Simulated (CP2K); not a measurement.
# A workflow on C2H5OSSi (SMILES CC(=O)S[SiH2]), part 2 of 2

CP2K 2026.2. The steps go on from the part before.

### Step 5. A geometry optimisation at PDG (held atoms (5, 4), held value 2.3157 angstrom, restraint k 0.5 a.u.) (run 4)

job.inp

```
&GLOBAL
  PROJECT_NAME job
  RUN_TYPE GEO_OPT
  PRINT_LEVEL LOW
&END GLOBAL
&FORCE_EVAL
  METHOD QS
  &DFT
    CHARGE 0
    MULTIPLICITY 2
    SPIN_POLARIZED T
    &QS
      METHOD PDG
      EPS_DEFAULT 1.0E-10
      &SE
        &COULOMB
          CUTOFF [angstrom] 50
          RC_RANGE [angstrom] 0
        &END COULOMB
        &EXCHANGE
          CUTOFF [angstrom] 50
          RC_RANGE [angstrom] 0
        &END EXCHANGE
      &END SE
    &END QS
    &POISSON
      PERIODIC NONE
      POISSON_SOLVER ANALYTIC
    &END POISSON
    &SCF
      SCF_GUESS ATOMIC
      EPS_SCF 1.0E-06
      MAX_SCF 100
      ADDED_MOS 2
      &DIAGONALIZATION
        ALGORITHM STANDARD
      &END DIAGONALIZATION
      &MIXING
        METHOD DIRECT_P_MIXING
        ALPHA 0.4
      &END MIXING
    &END SCF
    &PRINT
      &MOMENTS
        PERIODIC F
        REFERENCE COM
        MAX_MOMENT 1
      &END MOMENTS
      &MULLIKEN OFF
      &END MULLIKEN
      &HIRSHFELD OFF
      &END HIRSHFELD
    &END PRINT
  &END DFT
  &SUBSYS
    &CELL
      ABC [angstrom] 16.5 16.7 14.8
      PERIODIC NONE
    &END CELL
    &COORD
      UNIT bohr
      C     -2.5372030    -2.5810975     0.6835272
      C     -0.7254092    -0.4667019     0.2809588
      O      0.0171398     0.9726836     1.9412533
      S      0.5359074    -0.0132243    -2.6968338
      Si     2.6662902     3.3441916    -0.8695575
      H     -3.8339331    -2.1102912     2.2088196
      H     -1.4849090    -4.2683773     1.2262187
      H     -3.5657998    -2.9882957    -1.0468573
      H      4.6119144     2.3175979     0.7619376
      H      3.6059376     4.6744265    -3.0985272
    &END COORD
    &TOPOLOGY
      &CENTER_COORDINATES
      &END CENTER_COORDINATES
    &END TOPOLOGY
    &COLVAR
      &DISTANCE
        ATOMS 5 4
      &END DISTANCE
    &END COLVAR
  &END SUBSYS
&END FORCE_EVAL
&MOTION
  &GEO_OPT
    OPTIMIZER BFGS
    MAX_ITER 100
    MAX_FORCE 0.001
    RMS_FORCE 6.7E-04
  &END GEO_OPT
  &CONSTRAINT
    &COLLECTIVE
      COLVAR 1
      INTERMOLECULAR T
      TARGET [angstrom] 2.3157
      &RESTRAINT
        K 0.5
      &END RESTRAINT
    &END COLLECTIVE
  &END CONSTRAINT
  &PRINT
    &TRAJECTORY
      &EACH
        GEO_OPT 1
      &END EACH
    &END TRAJECTORY
    &FORCES ON
      &EACH
        GEO_OPT 1
      &END EACH
    &END FORCES
    &RESTART OFF
    &END RESTART
    &RESTART_HISTORY OFF
    &END RESTART_HISTORY
  &END PRINT
&END MOTION
```

Started as:

```sh
$ OMP_NUM_THREADS=1 cp2k.psmp job.inp > job.out
```

What it wrote:

```text
CP2K| version string:                                       CP2K version 2026.2
 CP2K| Input file name                                                   job.inp

[... 593 lines left out ...]
  Total energy [eV]:                                         -854.27382577657158
[... 466 lines left out ...]
  *** SCF run converged in    17 steps ***
[... 445 lines left out ...]
 SE_DIPOLE| Derivative [a.u.]       0.00000000       0.00000000       0.00000000
[... 460 lines left out ...]
 SE_DIPOLE| Moment [Debye]         -0.18576054       0.44168520       1.27884190
[... 460 lines left out ...]
 SE_DIPOLE| Moment [a.u.]          -0.06999143       0.16979630       0.49907686
[... 402 lines left out ...]
 write_final_structure: Done!
[... 27 lines left out ...]
 -------------------------------------------------------------------------------
```

Wall time 4.2 s (1 thread of Arm Neoverse V2, shared host).

The run stopped without converging.

### Step 6. A geometry optimisation at PDG (held atoms (5, 4), held value 2.426 angstrom, restraint k 0.5 a.u.) (run 5)

molecule.inp

```
&GLOBAL
  PROJECT_NAME molecule
  RUN_TYPE GEO_OPT
  PRINT_LEVEL LOW
&END GLOBAL

&FORCE_EVAL
  METHOD QUICKSTEP
  &DFT
    MULTIPLICITY 2
    UKS T
    &QS
      METHOD PDG
      EPS_DEFAULT 1.0E-10
      &SE
        &COULOMB
          CUTOFF [angstrom] 50
          RC_RANGE [angstrom] 0
        &END COULOMB
        &EXCHANGE
          CUTOFF [angstrom] 50
          RC_RANGE [angstrom] 0
        &END EXCHANGE
      &END SE
    &END QS
    &POISSON
      PERIODIC NONE
      POISSON_SOLVER ANALYTIC
    &END POISSON
    &SCF
      SCF_GUESS ATOMIC
      EPS_SCF 1.0E-06
      MAX_SCF 100
      ADDED_MOS 2
      &DIAGONALIZATION
        ALGORITHM STANDARD
      &END DIAGONALIZATION
      &MIXING
        METHOD DIRECT_P_MIXING
        ALPHA 0.4
      &END MIXING
    &END SCF
    &PRINT
      &MOMENTS
        PERIODIC F
        REFERENCE COM
        MAX_MOMENT 1
      &END MOMENTS
      &MULLIKEN OFF
      &END MULLIKEN
      &HIRSHFELD OFF
      &END HIRSHFELD
    &END PRINT
  &END DFT
  &SUBSYS
    &CELL
      ABC 16.5 16.8 14.8
      PERIODIC NONE
    &END CELL
    &COORD
      UNIT bohr
      C     -2.6386756    -2.7410175     0.5964921
      C     -0.8268818    -0.6266218     0.1939237
      O     -0.0843328     0.8127636     1.8542182
      S      0.4344348    -0.1731443    -2.7838689
      Si     2.6662902     3.3441916    -0.8695575
      H     -3.9354057    -2.2702111     2.1217845
      H     -1.5863816    -4.4282973     1.1391836
      H     -3.6672724    -3.1482157    -1.1338924
      H      4.6119144     2.3175979     0.7619376
      H      3.6059376     4.6744265    -3.0985272
    &END COORD
    &TOPOLOGY
      &CENTER_COORDINATES
      &END CENTER_COORDINATES
    &END TOPOLOGY
    &COLVAR
      &DISTANCE
        ATOMS 5 4
      &END DISTANCE
    &END COLVAR
  &END SUBSYS
&END FORCE_EVAL

&MOTION
  &GEO_OPT
    OPTIMIZER BFGS
    MAX_ITER 100
    MAX_FORCE 0.001
    RMS_FORCE 6.7E-04
  &END GEO_OPT
  &CONSTRAINT
    &COLLECTIVE
      COLVAR 1
      INTERMOLECULAR T
      TARGET [angstrom] 2.4260
      &RESTRAINT
        K 0.5
      &END RESTRAINT
    &END COLLECTIVE
  &END CONSTRAINT
  &PRINT
    &TRAJECTORY
      &EACH
        GEO_OPT 1
      &END EACH
    &END TRAJECTORY
    &FORCES ON
      &EACH
        GEO_OPT 1
      &END EACH
    &END FORCES
    &RESTART OFF
    &END RESTART
    &RESTART_HISTORY OFF
    &END RESTART_HISTORY
  &END PRINT
&END MOTION
```

Started as:

```sh
$ OMP_NUM_THREADS=1 cp2k.psmp molecule.inp > molecule.out
```

What it wrote:

```text
CP2K| version string:                                       CP2K version 2026.2
[...]
 GLOBAL| Method name                                                        CP2K
[...]
 GLOBAL| Run type                                                        GEO_OPT
[...]
                             - Atoms:                                         10
[...]
                             - Spherical basis functions:                     25
[...]
 Number of electrons:                                                         15
[...]
     1 P_Mix/Diag. 0.40E+00    0.0     0.36098796       -25.1229669346 -2.51E+01
[...]
  *** SCF run converged in    25 steps ***
[...]
 ENERGY| Total FORCE_EVAL ( QS ) energy [hartree]            -31.379812240241687
[...]
 OPT| Step number                                                              0
[...]
 OPT| Total energy [hartree]                                      -31.3798122402
[...]
 OPT| Step number                                                             96
[...]
 OPT| Total energy [hartree]                                      -31.3950710620
[...]
 OPT| Step number                                                             97
[...]
 OPT| Total energy [hartree]                                      -31.3950713289
[...]
 ***                    GEOMETRY OPTIMIZATION COMPLETED                      ***
[...]
    13 DIIS/Diag.  0.43E-06    0.0     0.00000077       -31.3954409161 -6.47E-12
  *** SCF run converged in    13 steps ***
  Core-core repulsion energy [eV]:                           1844.53919351829040
  Core Hamiltonian energy [eV]:                             -1324.46381842943310
  Two-electron integral energy [eV]:                        -2748.77753840464493
  Electronic energy [eV]:                                   -2698.85258763175534
  Total energy [eV]:                                         -854.31339411346528
  Atomic reference energy [eV]:                               854.10373193227667
  Heat of formation [kcal/mol]:                                -4.83492514091113
[...]
 SE_DIPOLE| Moment [Debye]         -0.39887210       0.11366965       1.30408324
 SE_DIPOLE| Derivative [a.u.]       0.00000000       0.00000000       0.00000000
 ENERGY| Total FORCE_EVAL ( QS ) energy [hartree]            -31.395071328912643
[...]
```

Run time: 4.2 s. Hardware: 1 thread of Arm Neoverse V2, shared host.

Step by step:

| step | energy from the first frame kept (eV) |
| --- | --- |
| 1 | 0.0000 |
| 5 | -0.9006 |
| 9 | -0.9714 |
| 13 | -0.9994 |
| 17 | -1.0046 |
| 21 | -1.0083 |
| 25 | -1.0206 |
| 29 | -1.0252 |
| 33 | -1.0293 |
| 37 | -1.0306 |
| 41 | -1.0308 |
| 45 | -1.0309 |
| 49 | -1.0311 |
| 53 | -1.0314 |
| 57 | -1.0316 |
| 61 | -0.9662 |
| 65 | -1.0328 |
| 69 | -1.0332 |
| 73 | -1.0336 |
| 77 | -1.0341 |
| 81 | -1.0345 |
| 85 | -1.0347 |
| 89 | -1.0348 |
| 93 | -1.0349 |
| 97 | -1.0349 |
| 98 | -1.0349 |

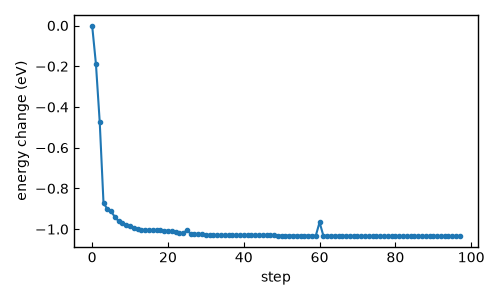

Energy along the run.

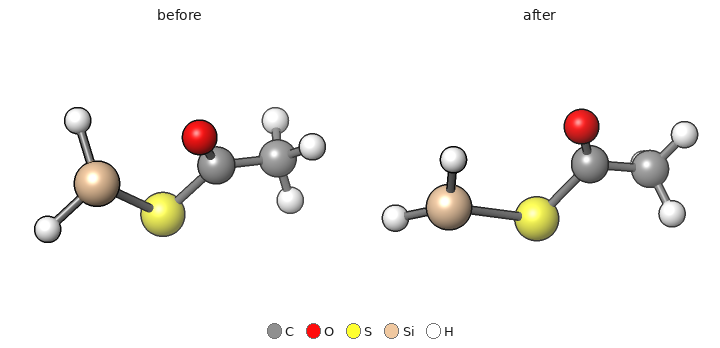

Before and after, at one scale.

After the run. Bond lengths: C1–C2 1.505 Å, C2–O3 1.216 Å, C2–S4 1.756 Å, S4–Si5 2.412 Å, C1–H6 1.094 Å, C1–H7 1.094 Å, C1–H8 1.094 Å, Si5–H9 1.384 Å, Si5–H10 1.384 Å. Some angles: C1–C2–O3 122.5°, C1–C2–S4 111.0°, O3–C2–S4 126.6°, C2–S4–Si5 104.3°, C2–C1–H6 114.6°, C2–C1–H7 112.2°, C2–C1–H8 112.0°, S4–Si5–H9 115.1°, S4–Si5–H10 109.5°, H6–C1–H7 105.9°.

### Step 7. A geometry optimisation at PDG (held atoms (5, 4), held value 2.6465 angstrom, restraint k 0.5 a.u.) (run 6)

mol.inp

```
&global
  project mol
  run_type GEO_OPT
  print_level LOW
&end global
&force_eval
  method QUICKSTEP
  &dft
    charge 0
    multiplicity 2
    lsd T
    &qs
      method PDG
      eps_default 1.0E-10
      &se
        &coulomb
          cutoff [angstrom] 50
          rc_range [angstrom] 0
        &end coulomb
        &exchange
          cutoff [angstrom] 50
          rc_range [angstrom] 0
        &end exchange
      &end se
    &end qs
    ! isolated system
    &poisson
      periodic NONE
      poisson_solver ANALYTIC
    &end poisson
    &scf
      scf_guess ATOMIC
      eps_scf 1.0E-06
      max_scf 100
      added_mos 2
      &diagonalization
        algorithm STANDARD
      &end diagonalization
      &mixing
        method DIRECT_P_MIXING
        alpha 0.4
      &end mixing
    &end scf
    ! extra output
    &print
      &moments
        periodic F
        reference COM
        max_moment 1
      &end moments
      &mulliken OFF
      &end mulliken
      &hirshfeld OFF
      &end hirshfeld
    &end print
  &end dft
  &subsys
    ! box in angstrom
    &cell
      abc [angstrom] 16.6 17 14.7
      periodic NONE
    &end cell
    &coord
      UNIT bohr
      C     -2.8415302    -3.0607081     0.4224993
      C     -1.0297363    -0.9463125     0.0199309
      O     -0.2871873     0.4930730     1.6802254
      S      0.2315803    -0.4928349    -2.9578617
      Si     2.6662902     3.3441916    -0.8695575
      H     -4.1382602    -2.5899018     1.9477917
      H     -1.7892362    -4.7479879     0.9651908
      H     -3.8701270    -3.4679063    -1.3078851
      H      4.6119144     2.3175979     0.7619376
      H      3.6059376     4.6744265    -3.0985272
    &end coord
    &topology
      &center_coordinates
      &end center_coordinates
    &end topology
    &colvar
      &distance
        atoms 5 4
      &end distance
    &end colvar
  &end subsys
&end force_eval
&motion
  &geo_opt
    optimizer BFGS
    max_iter 100
    max_force 0.001
    rms_force 6.7E-04
  &end geo_opt
  &constraint
    &collective
      colvar 1
      intermolecular T
      target [angstrom] 2.6465
      &restraint
        k 0.5
      &end restraint
    &end collective
  &end constraint
  ! extra output
  &print
    &trajectory
      &each
        geo_opt 1
      &end each
    &end trajectory
    &forces ON
      &each
        geo_opt 1
      &end each
    &end forces
    &restart OFF
    &end restart
    &restart_history OFF
    &end restart_history
  &end print
&end motion
```

Started as:

```sh
$ OMP_NUM_THREADS=1 cp2k.psmp -i mol.inp -o mol.out
```

What it wrote:

```text
CP2K| version string:                                       CP2K version 2026.2
 CP2K| Input file name                                                   mol.inp

[... 585 lines left out ...]
  *** SCF run converged in    21 steps ***
[... 422 lines left out ...]
 OPT| Maximum gradient is converged                                           NO
[... 442 lines left out ...]
 OPT| RMS gradient is converged                                              YES
[... 468 lines left out ...]
 OPT| RMS step size is converged                                              NO
[... 463 lines left out ...]
 OPT| Total energy [hartree]                                      -31.3778160661
[... 422 lines left out ...]
 write_final_structure: Done!
[... 27 lines left out ...]
 -------------------------------------------------------------------------------
```

Wall time 4.8 s (1 thread of Arm Neoverse V2, shared host).

No converged result was reached.

### Step 8. What came out

This closing draws on all 2 parts.

| quantity | value |
| --- | --- |
| run 1, PDG: total energy at the end | -31.38660 Eh |
| run 1, PDG: dipole moment (of the density that the program reports) | 1.54 D |
| run 1, PDG: heat of formation | 0.3 kcal/mol |
| run 2, PDG: total energy at the end | -31.39361 Eh |
| run 2, PDG: dipole moment (of the density that the program reports) | 1.50 D |
| run 2, PDG: heat of formation | -3.9 kcal/mol |
| run 3, PDG: total energy at the end | -31.39807 Eh |
| run 3, PDG: dipole moment (of the density that the program reports) | 1.40 D |
| run 3, PDG: heat of formation | -6.5 kcal/mol |
| run 5, PDG: total energy at the end | -31.39507 Eh |
| run 5, PDG: dipole moment (of the density that the program reports) | 1.37 D |
| run 5, PDG: heat of formation | -4.8 kcal/mol |
| run 4, PDG | no result (not converged) |
| run 6, PDG | no result (not converged) |

**Reading.** 2 of the 6 runs did not end normally.
